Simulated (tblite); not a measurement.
## Geometry relaxation of C₈H₇F₃S₂Si

The run: geometry relaxation of C₈H₇F₃S₂Si, SMILES Cc1c(C(F)(F)F)sc2scc([SiH3])c12. Method and program: GFN2-xTB geometry optimisation, gas phase (tblite 0.8.0).

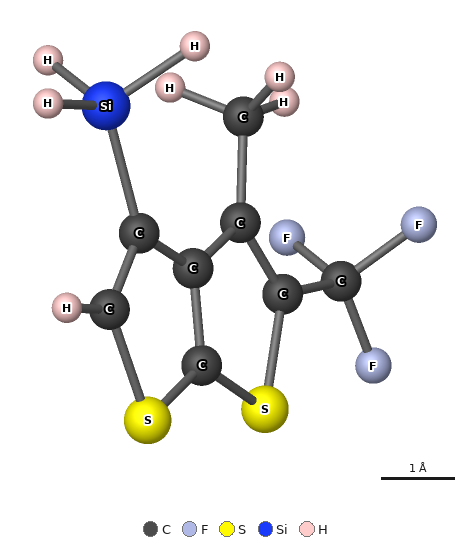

The input geometry (ball-and-stick view, seen at a tilt). Bond lengths as drawn: C–C 1.35 to 1.51 Å, C–F 1.34 to 1.36 Å, C–H 1.09 to 1.10 Å, C–S 1.66 to 1.73 Å, C–Si 1.87 Å and H–Si 1.48 to 1.49 Å.

**The input**
```
{"job": {"xc": "GFN2-xTB", "basis": "xTB", "kind": "relax"}, "charge": 0, "multiplicity": 1}
C     -0.464700     1.603600     0.537200
C     -0.686300     0.227100     0.002300
C     -1.935200    -0.310800    -0.303300
C     -3.286000     0.360300    -0.207100
F     -3.345300     1.477100    -0.950400
F     -3.551300     0.734100     1.077000
F     -4.321000    -0.429400    -0.591900
S     -1.840000    -1.930800    -0.887300
C     -0.184900    -1.925200    -0.721200
S      0.955000    -3.095100    -1.032000
C      2.207600    -2.018100    -0.520400
C      1.705300    -0.786500    -0.116500
Si     2.868700     0.547200     0.492700
C      0.310800    -0.765500    -0.253200
H      0.154500     2.193800    -0.141000
H     -0.010600     1.576100     1.540000
H     -1.414300     2.155900     0.647400
H      3.235800    -2.367500    -0.543200
H      4.279500     0.070500     0.453300
H      2.549500     0.937200     1.883200
H      2.763900     1.762900    -0.366100
```

The first line tells a small driver script what to run in tblite; the rest is the geometry in Å.

Hardware: 1 CPU thread, shared host.

Run as:
```bash
OMP_NUM_THREADS=1 python <driver script> task.json out
```

**Output**
```
step      E/eV     max force
  0   -1173.13022    2.879
  1   -1173.37076    1.036
  2   -1173.43048    0.306
  3   -1173.43975    0.199
  4   -1173.44572    0.151
  5   -1173.45056    0.142
  6   -1173.45376    0.132
  7   -1173.45547    0.094
  8   -1173.45653    0.067
  9   -1173.45730    0.064
 10   -1173.45789    0.060
 11   -1173.45832    0.057
 12   -1173.45864    0.055
 13   -1173.45892    0.048
 14   -1173.45920    0.039
 15   -1173.45920    0.039
 16   -1173.45934    0.033
 17   -1173.45960    0.027
 18   -1173.45968    0.027
 19   -1173.45988    0.029
 20   -1173.45999    0.025
 21   -1173.46011    0.028
 22   -1173.46021    0.029
 23   -1173.46034    0.022
 24   -1173.46047    0.022
 25   -1173.46056    0.023
 26   -1173.46063    0.020
 27   -1173.46070    0.019
 28   -1173.46076    0.022
 29   -1173.46080    0.016
 30   -1173.46082    0.009
 31   -1173.46083    0.008
 32   -1173.46084    0.008
 33   -1173.46085    0.010
 34   -1173.46086    0.007
 35   -1173.46088    0.010
 36   -1173.46089    0.010
 37   -1173.46091    0.010
 38   -1173.46092    0.008
 39   -1173.46094    0.007
 40   -1173.46095    0.008
 41   -1173.46096    0.007
 42   -1173.46096    0.007
 43   -1173.46097    0.006
 44   -1173.46097    0.006
 45   -1173.46098    0.007
 46   -1173.46099    0.005
 47   -1173.46099    0.003
```

**Trajectory as extended XYZ (Å, eV, eV/Å), 12 frames, from step=0 to step=47**
```
21
Properties=species:S:1:pos:R:3:forces:R:3 step=0 energy=-1173.13022
C    -0.4647    1.6036    0.5372   -0.4450   0.3070   0.2550
C    -0.6863    0.2271    0.0023   -1.1430  -0.3300  -0.1030
C    -1.9352   -0.3108   -0.3033    0.3710   0.8600   0.2340
C    -3.2860    0.3603   -0.2071    0.3390  -0.4830   0.3070
F    -3.3453    1.4771   -0.9504   -0.1290  -0.0600   0.1080
F    -3.5513    0.7341    1.0770   -0.0250  -0.0410  -0.5200
F    -4.3210   -0.4294   -0.5919    0.6920   0.4350   0.1900
S    -1.8400   -1.9308   -0.8873   -2.1990  -0.6240  -0.4350
C    -0.1849   -1.9252   -0.7212   -0.5710  -0.7240  -0.3280
S     0.9550   -3.0951   -1.0320    1.2620  -1.5120  -0.4360
C     2.2076   -2.0181   -0.5204   -0.2530   0.9560   0.3630
C     1.7053   -0.7865   -0.1165    1.8190  -1.1790  -0.2820
Si    2.8687    0.5472    0.4927    0.5020   0.6530   0.1010
C     0.3108   -0.7655   -0.2532    0.3520   2.6740   1.0070
H     0.1545    2.1938   -0.1410    0.1150  -0.2100   0.1530
H    -0.0106    1.5761    1.5400    0.0320  -0.0890  -0.4840
H    -1.4143    2.1559    0.6474    0.3070  -0.3850  -0.1090
H     3.2358   -2.3675   -0.5432   -0.5000   0.2500   0.0410
H     4.2795    0.0705    0.4533   -0.4920   0.0270  -0.0370
H     2.5495    0.9372    1.8832   -0.0130  -0.1330  -0.2230
H     2.7639    1.7629   -0.3661   -0.0180  -0.3950   0.1990
21
Properties=species:S:1:pos:R:3:forces:R:3 step=4 energy=-1173.44572
C    -0.4814    1.6083    0.5388   -0.1070  -0.0870  -0.0270
C    -0.7123    0.2292    0.0079    0.0620  -0.0970  -0.0130
C    -1.9386   -0.3014   -0.3051    0.0370   0.0520   0.0180
C    -3.2680    0.3565   -0.1973    0.0390   0.0620   0.0250
F    -3.3508    1.4760   -0.9443    0.0040   0.0940   0.0090
F    -3.5544    0.7371    1.0643    0.0010   0.0770   0.0550
F    -4.2874   -0.4193   -0.5860    0.1250  -0.0730  -0.0140
S    -1.9069   -1.9410   -0.8974    0.0750  -0.0060   0.0020
C    -0.1967   -1.9253   -0.7231   -0.0640  -0.0750  -0.0370
S     0.9903   -3.1289   -1.0417   -0.1000   0.0980   0.0190
C     2.2055   -2.0113   -0.5159    0.0360   0.1330   0.0610
C     1.7498   -0.7936   -0.1170   -0.0740  -0.0030  -0.0170
Si    2.8926    0.5733    0.4989   -0.0350  -0.0190   0.0050
C     0.3220   -0.7297   -0.2383   -0.0110   0.0140   0.0180
H     0.1600    2.1778   -0.1318    0.0430  -0.1040  -0.0040
H    -0.0056    1.5681    1.5181    0.0410  -0.0800  -0.0750
H    -1.4169    2.1473    0.6443   -0.0900  -0.0010  -0.0110
H     3.2211   -2.3538   -0.5396    0.0360   0.0620   0.0280
H     4.2605    0.0698    0.4509    0.0550  -0.0590  -0.0210
H     2.5467    0.9302    1.8744   -0.0440  -0.0200   0.0370
H     2.7614    1.7477   -0.3608   -0.0260   0.0310  -0.0590
21
Properties=species:S:1:pos:R:3:forces:R:3 step=8 energy=-1173.45653
C    -0.4926    1.5998    0.5348    0.0530   0.0030   0.0070
C    -0.7109    0.2223    0.0085   -0.0320   0.0330  -0.0040
C    -1.9368   -0.2983   -0.3045   -0.0280  -0.0240  -0.0010
C    -3.2596    0.3670   -0.1926    0.0010   0.0060  -0.0060
F    -3.3508    1.4881   -0.9393    0.0120   0.0040   0.0300
F    -3.5540    0.7494    1.0681    0.0190   0.0210  -0.0140
F    -4.2626   -0.4273   -0.5864   -0.0100   0.0160   0.0050
S    -1.9094   -1.9402   -0.8981   -0.0050   0.0220   0.0020
C    -0.2023   -1.9267   -0.7246    0.0350   0.0200   0.0150
S     0.9883   -3.1206   -1.0400    0.0630  -0.0120   0.0000
C     2.2074   -2.0011   -0.5107   -0.0320  -0.0090  -0.0130
C     1.7450   -0.7867   -0.1158   -0.0070  -0.0010   0.0140
Si    2.8929    0.5755    0.4998    0.0010   0.0100  -0.0030
C     0.3198   -0.7320   -0.2372   -0.0100   0.0010  -0.0020
H     0.1634    2.1570   -0.1313   -0.0220  -0.0160  -0.0580
H    -0.0010    1.5533    1.5043   -0.0220  -0.0350   0.0440
H    -1.4287    2.1425    0.6412    0.0400  -0.0510  -0.0160
H     3.2245   -2.3402   -0.5338    0.0040   0.0500   0.0210
H     4.2623    0.0612    0.4471   -0.0430  -0.0070  -0.0100
H     2.5392    0.9253    1.8779   -0.0120  -0.0150  -0.0110
H     2.7570    1.7483   -0.3680   -0.0050  -0.0160   0.0000
21
Properties=species:S:1:pos:R:3:forces:R:3 step=12 energy=-1173.45864
C    -0.4878    1.5965    0.5347   -0.0100  -0.0170  -0.0080
C    -0.7132    0.2222    0.0075    0.0250  -0.0250   0.0070
C    -1.9386   -0.2989   -0.3038    0.0060   0.0020  -0.0070
C    -3.2586    0.3697   -0.1919   -0.0030  -0.0010   0.0070
F    -3.3484    1.4928   -0.9347    0.0090   0.0010  -0.0170
F    -3.5506    0.7557    1.0681    0.0030  -0.0080   0.0130
F    -4.2605   -0.4254   -0.5855   -0.0370   0.0390   0.0090
S    -1.9084   -1.9389   -0.8987    0.0000  -0.0270  -0.0110
C    -0.1999   -1.9268   -0.7240   -0.0140  -0.0210  -0.0110
S     0.9943   -3.1199   -1.0397   -0.0150   0.0050  -0.0010
C     2.2064   -1.9974   -0.5100    0.0190   0.0270   0.0150
C     1.7420   -0.7845   -0.1132    0.0020   0.0040  -0.0030
Si    2.8907    0.5766    0.4994   -0.0170   0.0050   0.0030
C     0.3178   -0.7313   -0.2368    0.0100  -0.0150  -0.0020
H     0.1616    2.1500   -0.1409    0.0130  -0.0030   0.0130
H    -0.0030    1.5442    1.5080    0.0100   0.0060  -0.0170
H    -1.4252    2.1344    0.6384    0.0040   0.0170   0.0080
H     3.2260   -2.3277   -0.5287    0.0180   0.0190   0.0090
H     4.2564    0.0573    0.4443   -0.0110  -0.0090  -0.0070
H     2.5351    0.9218    1.8773   -0.0070  -0.0010   0.0030
H     2.7550    1.7465   -0.3704   -0.0030   0.0030  -0.0050
21
Properties=species:S:1:pos:R:3:forces:R:3 step=17 energy=-1173.45960
C    -0.4874    1.5940    0.5339   -0.0030  -0.0050  -0.0020
C    -0.7134    0.2197    0.0078   -0.0060  -0.0150  -0.0040
C    -1.9392   -0.3002   -0.3047   -0.0150  -0.0180  -0.0080
C    -3.2586    0.3707   -0.1912   -0.0010   0.0030  -0.0030
F    -3.3457    1.4940   -0.9350    0.0130   0.0000   0.0010
F    -3.5482    0.7564    1.0695    0.0120   0.0020   0.0050
F    -4.2653   -0.4188   -0.5836   -0.0200   0.0180   0.0050
S    -1.9087   -1.9413   -0.9002    0.0060  -0.0010  -0.0010
C    -0.2000   -1.9288   -0.7249    0.0000  -0.0140  -0.0050
S     0.9971   -3.1194   -1.0397    0.0020   0.0040   0.0010
C     2.2083   -1.9950   -0.5085    0.0000   0.0020   0.0010
C     1.7407   -0.7835   -0.1130    0.0020   0.0010   0.0010
Si    2.8878    0.5777    0.4995    0.0080   0.0180   0.0090
C     0.3171   -0.7332   -0.2369   -0.0010  -0.0150  -0.0060
H     0.1628    2.1467   -0.1411    0.0150   0.0000  -0.0020
H    -0.0017    1.5424    1.5061    0.0150  -0.0010   0.0040
H    -1.4231    2.1340    0.6385   -0.0080   0.0140   0.0040
H     3.2292   -2.3214   -0.5258    0.0090   0.0080   0.0040
H     4.2531    0.0548    0.4425   -0.0230   0.0020  -0.0020
H     2.5325    0.9211    1.8785   -0.0030   0.0010  -0.0090
H     2.7537    1.7472   -0.3721   -0.0030  -0.0040   0.0060
21
Properties=species:S:1:pos:R:3:forces:R:3 step=21 energy=-1173.46011
C    -0.4883    1.5925    0.5333    0.0140  -0.0060   0.0000
C    -0.7161    0.2170    0.0072    0.0060   0.0050   0.0010
C    -1.9417   -0.3041   -0.3062    0.0090   0.0020   0.0010
C    -3.2593    0.3708   -0.1914    0.0050  -0.0030   0.0030
F    -3.3407    1.4944   -0.9351    0.0070   0.0050   0.0080
F    -3.5436    0.7566    1.0707    0.0080   0.0100  -0.0030
F    -4.2724   -0.4116   -0.5814   -0.0020   0.0070   0.0010
S    -1.9086   -1.9447   -0.9019   -0.0020  -0.0100  -0.0050
C    -0.1996   -1.9318   -0.7262    0.0030   0.0060   0.0040
S     1.0003   -3.1201   -1.0399    0.0060  -0.0010   0.0000
C     2.2101   -1.9941   -0.5078   -0.0050   0.0090   0.0010
C     1.7398   -0.7831   -0.1130   -0.0050   0.0030   0.0050
Si    2.8857    0.5801    0.5003   -0.0150  -0.0070  -0.0060
C     0.3157   -0.7357   -0.2376    0.0020   0.0090   0.0010
H     0.1660    2.1445   -0.1392   -0.0140  -0.0130  -0.0200
H     0.0021    1.5424    1.5039   -0.0160  -0.0200   0.0050
H    -1.4224    2.1370    0.6396    0.0220  -0.0160  -0.0040
H     3.2321   -2.3186   -0.5244   -0.0100   0.0110   0.0030
H     4.2489    0.0542    0.4416   -0.0040   0.0020   0.0000
H     2.5306    0.9225    1.8790   -0.0040   0.0040  -0.0010
H     2.7525    1.7487   -0.3719   -0.0040   0.0020   0.0030
21
Properties=species:S:1:pos:R:3:forces:R:3 step=25 energy=-1173.46056
C    -0.4859    1.5889    0.5324   -0.0080  -0.0090  -0.0050
C    -0.7177    0.2144    0.0064   -0.0060  -0.0060  -0.0030
C    -1.9427   -0.3081   -0.3075   -0.0100   0.0020   0.0010
C    -3.2585    0.3709   -0.1909    0.0080   0.0140   0.0020
F    -3.3340    1.4963   -0.9330    0.0050   0.0060  -0.0040
F    -3.5369    0.7595    1.0717    0.0030   0.0000   0.0070
F    -4.2787   -0.4029   -0.5789    0.0230  -0.0030   0.0030
S    -1.9079   -1.9492   -0.9041    0.0030   0.0150   0.0070
C    -0.1987   -1.9339   -0.7269   -0.0030  -0.0040  -0.0040
S     1.0039   -3.1200   -1.0399   -0.0060   0.0040   0.0000
C     2.2103   -1.9913   -0.5070   -0.0010  -0.0020   0.0010
C     1.7376   -0.7817   -0.1118   -0.0050  -0.0040  -0.0070
Si    2.8811    0.5818    0.5004    0.0040   0.0060   0.0040
C     0.3144   -0.7368   -0.2384   -0.0070  -0.0080   0.0010
H     0.1662    2.1390   -0.1434    0.0060  -0.0130  -0.0020
H     0.0023    1.5366    1.5039    0.0060  -0.0120  -0.0060
H    -1.4172    2.1361    0.6398   -0.0130  -0.0040  -0.0020
H     3.2328   -2.3128   -0.5220    0.0080   0.0010   0.0010
H     4.2430    0.0543    0.4408    0.0080   0.0000   0.0020
H     2.5276    0.9251    1.8787   -0.0070   0.0060   0.0090
H     2.7499    1.7506   -0.3708   -0.0070   0.0110  -0.0060
21
Properties=species:S:1:pos:R:3:forces:R:3 step=29 energy=-1173.46080
C    -0.4860    1.5856    0.5312   -0.0010   0.0030   0.0010
C    -0.7190    0.2121    0.0056    0.0070  -0.0010   0.0020
C    -1.9440   -0.3092   -0.3079    0.0100   0.0010   0.0000
C    -3.2566    0.3736   -0.1899    0.0000  -0.0020   0.0010
F    -3.3296    1.4989   -0.9324   -0.0030   0.0040   0.0060
F    -3.5328    0.7615    1.0735   -0.0010   0.0080  -0.0030
F    -4.2777   -0.3990   -0.5771   -0.0020   0.0000  -0.0010
S    -1.9084   -1.9497   -0.9045   -0.0130  -0.0090  -0.0040
C    -0.1991   -1.9354   -0.7278   -0.0040  -0.0010   0.0010
S     1.0050   -3.1200   -1.0401    0.0020  -0.0040  -0.0010
C     2.2105   -1.9903   -0.5063    0.0000   0.0020  -0.0010
C     1.7362   -0.7810   -0.1120    0.0090   0.0000   0.0030
Si    2.8791    0.5839    0.5011   -0.0010   0.0030   0.0000
C     0.3130   -0.7385   -0.2385    0.0080   0.0010  -0.0030
H     0.1672    2.1332   -0.1459    0.0010  -0.0030   0.0060
H     0.0033    1.5308    1.5020    0.0030   0.0000  -0.0070
H    -1.4167    2.1342    0.6393   -0.0020  -0.0040  -0.0020
H     3.2340   -2.3095   -0.5206   -0.0040  -0.0030  -0.0020
H     4.2412    0.0548    0.4409   -0.0050   0.0090   0.0040
H     2.5246    0.9275    1.8799   -0.0010   0.0010  -0.0070
H     2.7471    1.7533   -0.3708   -0.0030  -0.0050   0.0060
21
Properties=species:S:1:pos:R:3:forces:R:3 step=34 energy=-1173.46086
C    -0.4859    1.5847    0.5309    0.0040   0.0000   0.0000
C    -0.7183    0.2113    0.0054   -0.0040  -0.0010  -0.0020
C    -1.9434   -0.3096   -0.3081   -0.0060   0.0010   0.0000
C    -3.2558    0.3741   -0.1896   -0.0020   0.0040   0.0000
F    -3.3290    1.5000   -0.9311    0.0030   0.0010  -0.0060
F    -3.5318    0.7635    1.0735    0.0020  -0.0040   0.0040
F    -4.2775   -0.3977   -0.5767    0.0010   0.0000   0.0010
S    -1.9093   -1.9504   -0.9048    0.0060   0.0030   0.0020
C    -0.1996   -1.9361   -0.7280    0.0030  -0.0020  -0.0020
S     1.0053   -3.1203   -1.0403   -0.0040  -0.0050  -0.0020
C     2.2107   -1.9905   -0.5066    0.0010  -0.0040  -0.0010
C     1.7364   -0.7814   -0.1119    0.0000  -0.0010  -0.0020
Si    2.8778    0.5844    0.5011    0.0010   0.0030   0.0020
C     0.3135   -0.7393   -0.2391   -0.0030  -0.0020   0.0020
H     0.1679    2.1318   -0.1456    0.0010   0.0050  -0.0040
H     0.0043    1.5296    1.5009    0.0000   0.0010   0.0060
H    -1.4168    2.1328    0.6387    0.0010   0.0000   0.0000
H     3.2339   -2.3099   -0.5208    0.0020  -0.0040  -0.0020
H     4.2403    0.0573    0.4419    0.0010   0.0050   0.0020
H     2.5232    0.9287    1.8794   -0.0040   0.0010   0.0010
H     2.7452    1.7538   -0.3701   -0.0040   0.0010  -0.0010
21
Properties=species:S:1:pos:R:3:forces:R:3 step=38 energy=-1173.46092
C    -0.4845    1.5836    0.5306    0.0000   0.0030   0.0010
C    -0.7178    0.2104    0.0047    0.0060   0.0020   0.0040
C    -1.9435   -0.3096   -0.3081    0.0070   0.0020   0.0000
C    -3.2553    0.3755   -0.1891    0.0030  -0.0030   0.0000
F    -3.3277    1.5015   -0.9307    0.0030  -0.0030  -0.0030
F    -3.5303    0.7650    1.0742    0.0020  -0.0050   0.0000
F    -4.2774   -0.3958   -0.5757   -0.0030   0.0020   0.0010
S    -1.9090   -1.9507   -0.9045   -0.0080  -0.0010  -0.0020
C    -0.1993   -1.9373   -0.7285   -0.0040   0.0020   0.0000
S     1.0051   -3.1219   -1.0410    0.0010   0.0010   0.0000
C     2.2110   -1.9921   -0.5072   -0.0010  -0.0010   0.0000
C     1.7368   -0.7829   -0.1125    0.0040   0.0000   0.0000
Si    2.8757    0.5851    0.5013    0.0000   0.0010   0.0000
C     0.3136   -0.7407   -0.2396    0.0040   0.0000   0.0000
H     0.1689    2.1317   -0.1457   -0.0030  -0.0010  -0.0010
H     0.0055    1.5290    1.5010   -0.0040  -0.0020  -0.0020
H    -1.4160    2.1307    0.6382    0.0030   0.0050   0.0030
H     3.2342   -2.3123   -0.5218   -0.0030   0.0010   0.0000
H     4.2399    0.0624    0.4443    0.0010   0.0010   0.0000
H     2.5199    0.9306    1.8791   -0.0050  -0.0030   0.0010
H     2.7413    1.7547   -0.3694   -0.0040  -0.0010  -0.0030
21
Properties=species:S:1:pos:R:3:forces:R:3 step=42 energy=-1173.46096
C    -0.4838    1.5836    0.5305   -0.0020   0.0000   0.0000
C    -0.7167    0.2102    0.0048   -0.0040   0.0000  -0.0010
C    -1.9425   -0.3095   -0.3081   -0.0030  -0.0020  -0.0010
C    -3.2544    0.3757   -0.1889    0.0020  -0.0010   0.0000
F    -3.3264    1.5014   -0.9310    0.0020  -0.0010   0.0020
F    -3.5289    0.7648    1.0746    0.0030   0.0020  -0.0010
F    -4.2776   -0.3945   -0.5750    0.0040  -0.0030  -0.0010
S    -1.9097   -1.9505   -0.9045    0.0070   0.0020   0.0010
C    -0.1996   -1.9378   -0.7287    0.0020   0.0010   0.0010
S     1.0047   -3.1226   -1.0413   -0.0030   0.0020   0.0010
C     2.2110   -1.9933   -0.5076    0.0000   0.0010   0.0000
C     1.7376   -0.7838   -0.1130   -0.0030   0.0000   0.0010
Si    2.8746    0.5858    0.5015   -0.0010  -0.0010   0.0000
C     0.3143   -0.7414   -0.2398   -0.0020   0.0020   0.0000
H     0.1691    2.1318   -0.1460    0.0020  -0.0010   0.0010
H     0.0056    1.5285    1.5011    0.0030   0.0010   0.0000
H    -1.4150    2.1309    0.6386   -0.0020   0.0030   0.0010
H     3.2340   -2.3138   -0.5225    0.0010  -0.0010   0.0000
H     4.2399    0.0657    0.4458   -0.0010   0.0010   0.0000
H     2.5168    0.9309    1.8790   -0.0040  -0.0040  -0.0020
H     2.7381    1.7548   -0.3697   -0.0020  -0.0030  -0.0020
21
Properties=species:S:1:pos:R:3:forces:R:3 step=47 energy=-1173.46099
C    -0.4836    1.5837    0.5307    0.0010   0.0000   0.0000
C    -0.7165    0.2103    0.0048    0.0010   0.0000   0.0010
C    -1.9421   -0.3098   -0.3082    0.0010   0.0000   0.0000
C    -3.2534    0.3757   -0.1888    0.0000   0.0010   0.0000
F    -3.3248    1.5015   -0.9308   -0.0010   0.0010   0.0000
F    -3.5271    0.7653    1.0747   -0.0020   0.0000   0.0000
F    -4.2767   -0.3943   -0.5748    0.0000   0.0000   0.0010
S    -1.9092   -1.9505   -0.9046   -0.0010  -0.0010  -0.0010
C    -0.1994   -1.9376   -0.7286    0.0000  -0.0010  -0.0010
S     1.0042   -3.1228   -1.0414    0.0030   0.0000   0.0000
C     2.2111   -1.9938   -0.5079    0.0000   0.0000   0.0000
C     1.7376   -0.7844   -0.1130    0.0010   0.0000  -0.0010
Si    2.8733    0.5859    0.5015    0.0000   0.0000   0.0000
C     0.3145   -0.7413   -0.2399    0.0010  -0.0010   0.0010
H     0.1695    2.1315   -0.1460    0.0000   0.0010   0.0000
H     0.0064    1.5284    1.5009    0.0000   0.0010   0.0000
H    -1.4145    2.1317    0.6391    0.0010  -0.0010   0.0000
H     3.2339   -2.3150   -0.5230   -0.0010   0.0020   0.0010
H     4.2395    0.0683    0.4468    0.0000  -0.0010   0.0000
H     2.5133    0.9301    1.8785   -0.0020  -0.0020   0.0000
H     2.7350    1.7541   -0.3706   -0.0010  -0.0010  -0.0010
```

**Key numbers**

| quantity | value |
| --- | --- |
| outcome | converged |
| total energy | −1173.4610 eV |
| wall time | 0.67 s |
| peak memory | 1.4 GiB |

Hardware used: one thread of Arm Neoverse V1. The machine was shared with other jobs.
